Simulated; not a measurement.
**CH$_{4}$BClSi: density, localisation and related maps**

```xyz
8

C     0.1707    1.6051   -0.9931
Si    0.0162   -2.1335    1.7179
B    -0.3912   -1.1763    0.0328
Cl   -0.0093    0.5361    0.2922
H     0.2155    1.1311   -1.9635
H     0.8579    2.3990   -0.7314
H    -0.3246   -0.9463    2.6126
H    -0.5499   -1.4564   -1.1138
```

Geometry: PBE0-D4/def2-TZVP.

All numbers below come from RKS PBE0-D4/def2-TZVPP.

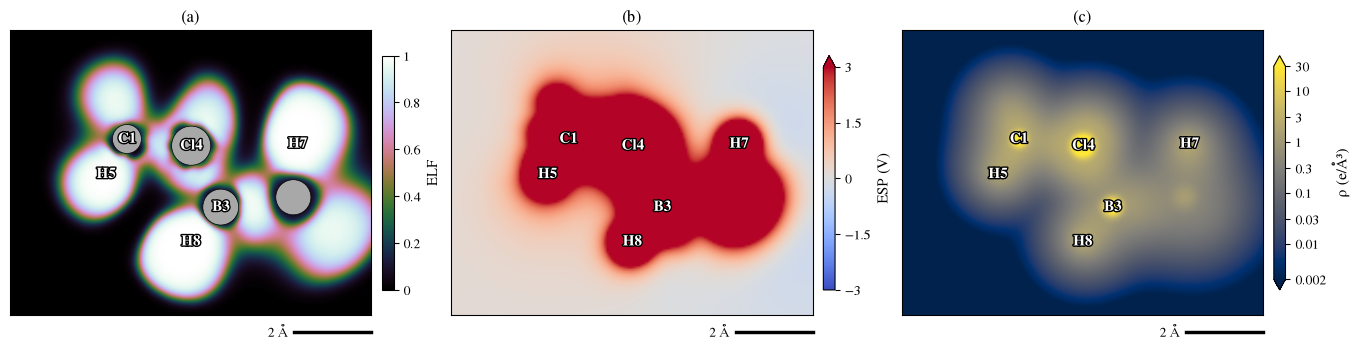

Figure 1. (a) ELF; (b) molecular electrostatic potential; (c) total electron density on the plane of atoms C1, Cl4 and B3. Grey discs cover the atomic cores in the ELF map.

Q: Interpret the plot.

A: Atoms in the plane: C, B, Cl and H. C–Cl (1.68 Å): ρ at the midpoint is about 1.6 e/Å³; the ELF peaks at about 0.85 between the atoms; a covalent bond. B–Cl (1.77 Å): ρ is about 1.3 e/Å³ halfway; the ELF peaks at about 0.90 between the atoms; a polar covalent bond. C–H (1.08 Å): the density is about 2.1 e/Å³ at the midpoint; the ELF climbs to about 1 towards the hydrogen, as it does in any bond to H: a covalent bond by its length. B–H (1.19 Å): ρ is about 1.3 e/Å³ halfway; the ELF climbs to about 1 towards the hydrogen (a covalent bond by its length). The ELF also peaks beside Si2 and Cl4, away from the bonds: lone-pair regions. Outside the dense part of the molecule the potential is most negative (−0.3 V) near Si2, which lies off the plane.

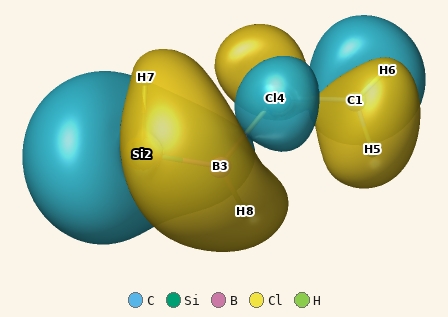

Figure 2. One frontier orbital at ±0.05 Å⁻³ᐟ² (yellow and cyan are the two phases), seen at a tilt.

Q: Which orbital is it: HOMO or LUMO?

A: The LUMO, at −3.41 eV. It lies mainly on Si2 (about 45 %), C1 (about 20 %), B3 (about 15 %) and Cl4 (about 10 %).

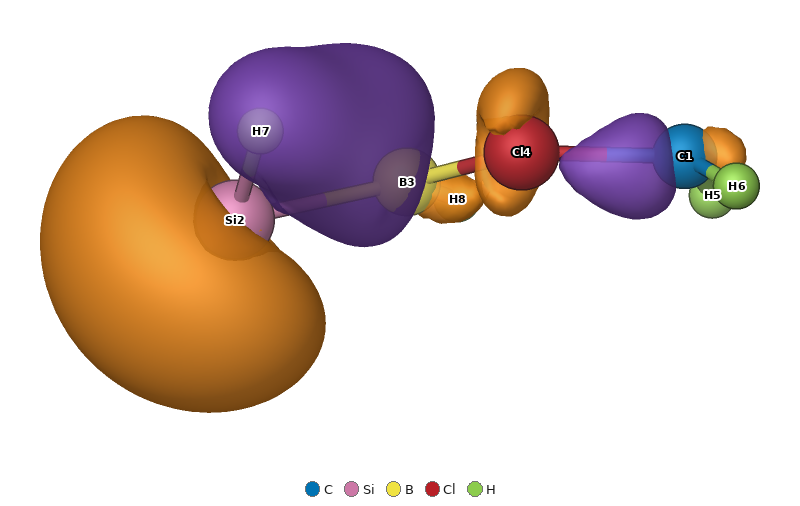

Figure 3. The HOMO−1 at ±0.1 Å⁻³ᐟ² (orange and purple are the two phases), seen from one side.

Q: What is the character of this orbital?

A: Its weight (Hirshfeld) is mainly on Si2 (about 70 %), B3 (about 15 %) and H7 (about 5 %). Its energy is −6.40 eV.

Time and hardware: the PBE0-D4/def2-TZVPP run behind this (8 atoms in its input) needed 4 s of wall time on 2 threads of Arm Neoverse V2. The command was `dft run in.yaml --threads 2 --pin off --events-out ev --progress --plain --max-ram 4352MiB`. The host was shared with other jobs. The program was a development build.
